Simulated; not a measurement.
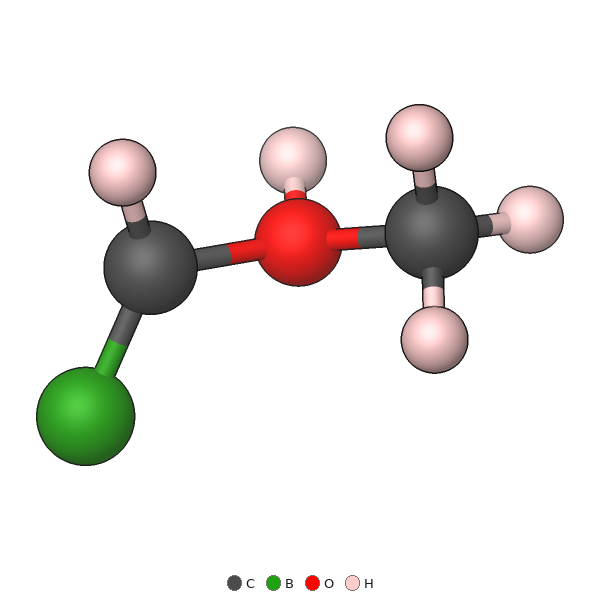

Computed geometry: PBE0-D4/def2-TZVP optimisation. No frequency run is at hand to confirm it as a minimum. Method: RKS PBE0-D4/def2-TZVPP.

### Estimate the LUMO energy (Kohn–Sham orbital).

−1.41 eV.

### Estimate the HOMO energy (Kohn–Sham orbital).

−4.62 eV.

### Estimate the dispersion correction.

−11.5 kJ/mol.

The PBE0-D4/def2-TZVPP run behind this (9 atoms in its input) took 2.1 s (wall time) on 2 threads of Arm Neoverse V2. The host was shared with other jobs. The program was a development build.
